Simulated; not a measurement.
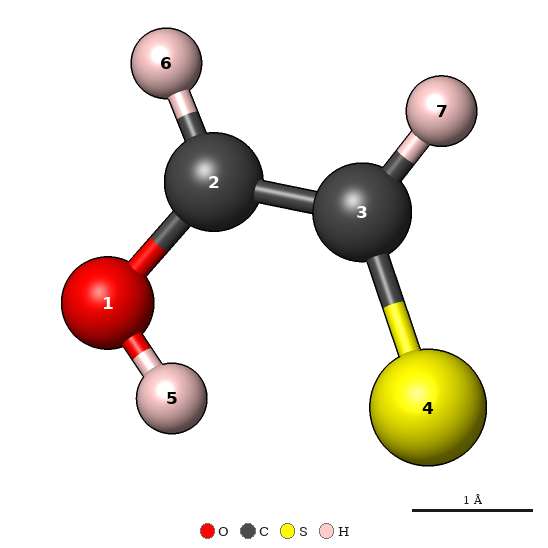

The view is orthographic, and the bar gives the scale. Charge −1, singlet. Computed geometry: PBE0-D4/def2-TZVPD optimisation. No frequency run is at hand to confirm it as a minimum.

Give an XYZ file in the frame of the picture: x to the right, y up, z towards the viewer, origin at the mean of the atomic positions.

```xyz
7
C2H3OS
O   -1.36  -0.53  -0.44
C   -0.47   0.48  -0.19
C    0.77   0.23   0.25
S    1.32  -1.40   0.55
H   -0.82  -1.33  -0.21
H   -0.87   1.47  -0.39
H    1.43   1.07   0.43
```

The PBE0-D4/def2-TZVPD run behind this (7 atoms in its input) took 26 s on 2 threads of Arm Neoverse V2. The host was shared with other jobs. The program was a development build.
